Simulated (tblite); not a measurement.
## Geometry relaxation, with input and output: SiHCl3

The run: geometry relaxation of SiHCl3. Method and program: GFN2-xTB geometry optimisation, gas phase (tblite 0.8.0).

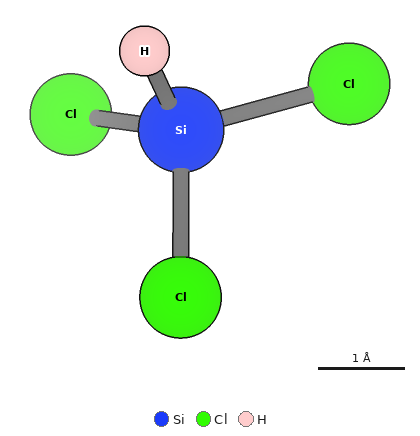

**Figure 1.** The starting structure (ball-and-stick view, seen at a tilt). Bond lengths as drawn: Cl–Si 2.05 to 2.11 Å and H–Si 1.49 Å.

## The input
```
{"job": {"kind": "relax", "xc": "GFN2-xTB", "basis": "xTB"}, "charge": 0, "multiplicity": 1}
Si     0.003806    -0.005076     0.134120
Cl    -0.168959     1.949769    -0.651491
Cl     1.783210    -0.819283    -0.491098
Cl    -1.555174    -1.210336    -0.581990
H     -0.073225     0.096039     1.614705
```

The first line tells a small driver script what to run in tblite; the rest is the geometry in Å.

Run on 1 CPU thread, shared host.

Launched with:
```bash
OMP_NUM_THREADS=1 python <driver script> task.json out
```

## The program's output
```
step      E/eV     max force
  0    -435.77898    1.277
  1    -435.83731    1.057
  2    -435.92536    0.562
  3    -435.93865    0.113
  4    -435.93956    0.055
  5    -435.93979    0.051
  6    -435.94006    0.053
  7    -435.94041    0.073
  8    -435.94092    0.095
  9    -435.94140    0.090
 10    -435.94163    0.048
 11    -435.94168    0.019
 12    -435.94170    0.015
 13    -435.94172    0.018
 14    -435.94174    0.018
 15    -435.94176    0.016
 16    -435.94177    0.007
```

## Trajectory as extended XYZ (Å, eV, eV/Å), 17 frames, from step=0 to step=16
```
5
Properties=species:S:1:pos:R:3:forces:R:3 step=0 energy=-435.77898
Si    0.0038   -0.0051    0.1341   -0.2800   0.2360  -0.3880
Cl   -0.1690    1.9498   -0.6515    0.0800  -1.1960   0.4390
Cl    1.7832   -0.8193   -0.4911   -0.6980   0.3340   0.2610
Cl   -1.5552   -1.2103   -0.5820    0.8520   0.7090   0.3920
H    -0.0732    0.0960    1.6147    0.0460  -0.0820  -0.7030
5
Properties=species:S:1:pos:R:3:forces:R:3 step=1 energy=-435.83731
Si   -0.0002   -0.0017    0.1286   -0.2210   0.1980  -0.2820
Cl   -0.1678    1.9327   -0.6452    0.0580  -0.9940   0.3560
Cl    1.7732   -0.8145   -0.4874   -0.5690   0.2770   0.2160
Cl   -1.5430   -1.2002   -0.5764    0.6930   0.5930   0.3190
H    -0.0726    0.0949    1.6047    0.0400  -0.0740  -0.6080
5
Properties=species:S:1:pos:R:3:forces:R:3 step=2 energy=-435.92536
Si   -0.0183    0.0145    0.1054    0.2680  -0.2140   0.3720
Cl   -0.1631    1.8512   -0.6161   -0.0780   0.5070  -0.2300
Cl    1.7266   -0.7918   -0.4696    0.1590  -0.0500  -0.0130
Cl   -1.4862   -1.1516   -0.5502   -0.3590  -0.2090  -0.1400
H    -0.0693    0.0888    1.5548    0.0110  -0.0330   0.0100
5
Properties=species:S:1:pos:R:3:forces:R:3 step=3 energy=-435.93865
Si   -0.0112    0.0084    0.1148    0.0320  -0.0050   0.0190
Cl   -0.1650    1.8762   -0.6255   -0.0270  -0.0930   0.0050
Cl    1.7396   -0.7979   -0.4741   -0.0530   0.0450   0.0520
Cl   -1.5036   -1.1655   -0.5580    0.0320   0.0920   0.0300
H    -0.0700    0.0900    1.5671    0.0150  -0.0390  -0.1050
5
Properties=species:S:1:pos:R:3:forces:R:3 step=4 energy=-435.93956
Si   -0.0114    0.0089    0.1143    0.0450  -0.0200   0.0240
Cl   -0.1652    1.8719   -0.6243   -0.0320  -0.0130  -0.0250
Cl    1.7370   -0.7964   -0.4727   -0.0010   0.0210   0.0350
Cl   -1.5011   -1.1625   -0.5566   -0.0240   0.0480   0.0060
H    -0.0697    0.0892    1.5636    0.0130  -0.0350  -0.0410
5
Properties=species:S:1:pos:R:3:forces:R:3 step=5 energy=-435.93979
Si   -0.0107    0.0086    0.1146    0.0320  -0.0150   0.0050
Cl   -0.1658    1.8706   -0.6245   -0.0320   0.0020  -0.0290
Cl    1.7363   -0.7956   -0.4717    0.0240   0.0090   0.0270
Cl   -1.5008   -1.1609   -0.5562   -0.0360   0.0360   0.0000
H    -0.0694    0.0884    1.5620    0.0120  -0.0320  -0.0030
5
Properties=species:S:1:pos:R:3:forces:R:3 step=6 energy=-435.94006
Si   -0.0092    0.0080    0.1150    0.0040   0.0000  -0.0230
Cl   -0.1672    1.8695   -0.6254   -0.0290   0.0030  -0.0270
Cl    1.7364   -0.7947   -0.4702    0.0500  -0.0040   0.0160
Cl   -1.5016   -1.1585   -0.5558   -0.0370   0.0290  -0.0020
H    -0.0688    0.0868    1.5605    0.0110  -0.0270   0.0360
5
Properties=species:S:1:pos:R:3:forces:R:3 step=7 energy=-435.94041
Si   -0.0069    0.0071    0.1153   -0.0310   0.0200  -0.0470
Cl   -0.1698    1.8684   -0.6274   -0.0220  -0.0060  -0.0190
Cl    1.7377   -0.7937   -0.4677    0.0710  -0.0160   0.0050
Cl   -1.5037   -1.1548   -0.5554   -0.0290   0.0240  -0.0020
H    -0.0677    0.0841    1.5595    0.0110  -0.0220   0.0630
5
Properties=species:S:1:pos:R:3:forces:R:3 step=8 energy=-435.94092
Si   -0.0040    0.0061    0.1149   -0.0670   0.0400  -0.0540
Cl   -0.1742    1.8668   -0.6309   -0.0090  -0.0190  -0.0080
Cl    1.7414   -0.7925   -0.4639    0.0780  -0.0240  -0.0060
Cl   -1.5077   -1.1487   -0.5549   -0.0130   0.0170  -0.0010
H    -0.0658    0.0794    1.5590    0.0120  -0.0140   0.0690
5
Properties=species:S:1:pos:R:3:forces:R:3 step=9 energy=-435.94140
Si   -0.0020    0.0056    0.1139   -0.0730   0.0410  -0.0330
Cl   -0.1791    1.8649   -0.6350    0.0030  -0.0240   0.0010
Cl    1.7467   -0.7915   -0.4598    0.0540  -0.0180  -0.0090
Cl   -1.5123   -1.1420   -0.5544    0.0010   0.0080  -0.0020
H    -0.0636    0.0742    1.5595    0.0140  -0.0070   0.0430
5
Properties=species:S:1:pos:R:3:forces:R:3 step=10 energy=-435.94163
Si   -0.0021    0.0060    0.1130   -0.0430   0.0220  -0.0030
Cl   -0.1816    1.8636   -0.6371    0.0080  -0.0150   0.0000
Cl    1.7503   -0.7914   -0.4579    0.0160  -0.0030  -0.0020
Cl   -1.5148   -1.1385   -0.5542    0.0040   0.0000  -0.0050
H    -0.0622    0.0713    1.5605    0.0150  -0.0030   0.0100
5
Properties=species:S:1:pos:R:3:forces:R:3 step=11 energy=-435.94168
Si   -0.0031    0.0065    0.1128   -0.0160   0.0050   0.0090
Cl   -0.1817    1.8633   -0.6373    0.0060  -0.0040  -0.0040
Cl    1.7511   -0.7915   -0.4578   -0.0040   0.0060   0.0040
Cl   -1.5149   -1.1382   -0.5543    0.0000  -0.0030  -0.0070
H    -0.0617    0.0710    1.5609    0.0140  -0.0030  -0.0010
5
Properties=species:S:1:pos:R:3:forces:R:3 step=12 energy=-435.94170
Si   -0.0038    0.0068    0.1129   -0.0050  -0.0020   0.0080
Cl   -0.1813    1.8632   -0.6372    0.0050   0.0000  -0.0060
Cl    1.7510   -0.7915   -0.4580   -0.0110   0.0080   0.0060
Cl   -1.5147   -1.1386   -0.5545   -0.0020  -0.0040  -0.0070
H    -0.0615    0.0712    1.5610    0.0130  -0.0030  -0.0010
5
Properties=species:S:1:pos:R:3:forces:R:3 step=13 energy=-435.94172
Si   -0.0045    0.0070    0.1131    0.0050  -0.0070   0.0040
Cl   -0.1809    1.8631   -0.6373    0.0030   0.0040  -0.0070
Cl    1.7507   -0.7913   -0.4579   -0.0140   0.0090   0.0070
Cl   -1.5146   -1.1389   -0.5548   -0.0040  -0.0040  -0.0070
H    -0.0609    0.0712    1.5611    0.0100  -0.0030   0.0020
5
Properties=species:S:1:pos:R:3:forces:R:3 step=14 energy=-435.94174
Si   -0.0055    0.0072    0.1135    0.0120  -0.0110  -0.0030
Cl   -0.1805    1.8628   -0.6378    0.0000   0.0070  -0.0060
Cl    1.7502   -0.7907   -0.4574   -0.0140   0.0080   0.0070
Cl   -1.5148   -1.1391   -0.5554   -0.0050  -0.0030  -0.0050
H    -0.0597    0.0708    1.5614    0.0060  -0.0020   0.0070
5
Properties=species:S:1:pos:R:3:forces:R:3 step=15 energy=-435.94176
Si   -0.0061    0.0072    0.1138    0.0110  -0.0080  -0.0070
Cl   -0.1804    1.8626   -0.6386   -0.0010   0.0050  -0.0030
Cl    1.7498   -0.7899   -0.4566   -0.0090   0.0050   0.0040
Cl   -1.5153   -1.1389   -0.5561   -0.0030  -0.0010  -0.0020
H    -0.0583    0.0701    1.5617    0.0020   0.0000   0.0080
5
Properties=species:S:1:pos:R:3:forces:R:3 step=16 energy=-435.94177
Si   -0.0062    0.0070    0.1139    0.0050  -0.0030  -0.0040
Cl   -0.1806    1.8625   -0.6392   -0.0010   0.0020  -0.0010
Cl    1.7496   -0.7894   -0.4560   -0.0030   0.0010   0.0010
Cl   -1.5157   -1.1386   -0.5564   -0.0010   0.0000  -0.0010
H    -0.0575    0.0695    1.5620    0.0000   0.0000   0.0050
```

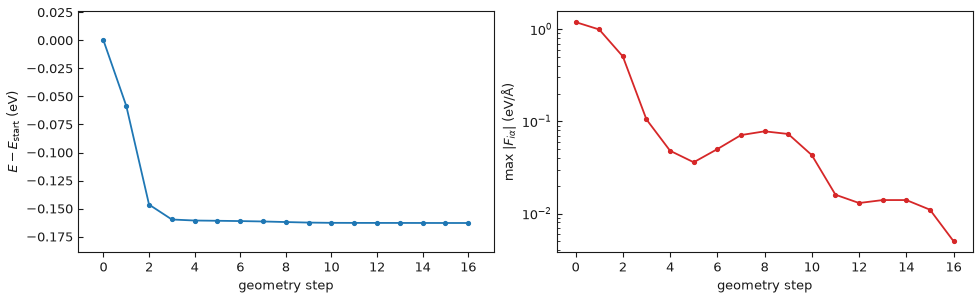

**Figure 2.** Progress of the relaxation, step by step (steps are counted from 0).

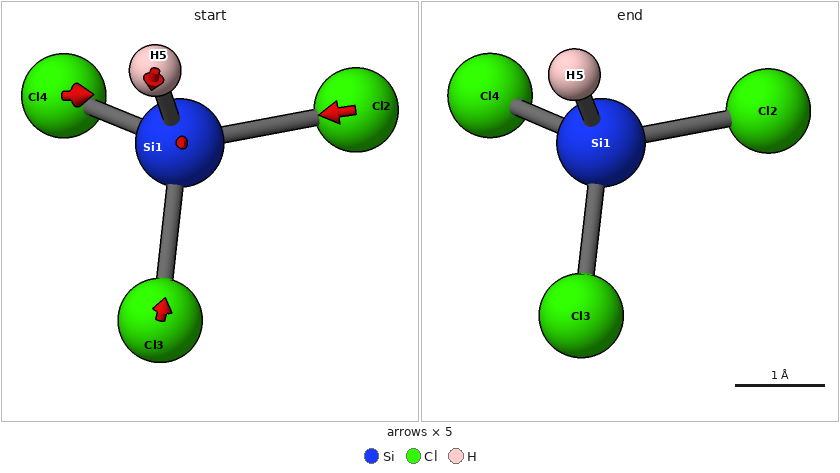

**Figure 3.** Before (left) and after (right) the relaxation, at one scale (ball-and-stick view, seen at a tilt). The red arrows give the displacements, magnified 5 times. The largest move after the best rigid fit is that of Cl2, 0.089 Å. By element the largest moves are Cl 0.089 Å, H 0.061 Å, Si 0.026 Å. Distances before and after: Si1–Cl2 2.114 → 2.010 Å, Si1–Cl4 2.097 → 2.010 Å, Si1–Cl3 2.054 → 2.010 Å, Si1–H5 1.486 → 1.450 Å. Among the angles that change: Cl3–Si1–H5 112.0° → 109.3°. The energy falls by 0.163 eV in 16 geometry steps. The largest force component goes from 1.2 to 0.005 eV/Å. (Atoms are counted from 1 in the order of the input.)

## Results in brief

| quantity | value |
| --- | --- |
| outcome | converged |
| total energy | −435.9418 eV |
| peak memory | 0.18 GiB |

Run time: the GFN2-xTB geometry optimisation behind this (5 atoms in its input) took 0.37 s of wall time on one thread of Intel Xeon Platinum 8259CL. The machine was shared, so the time is rough.
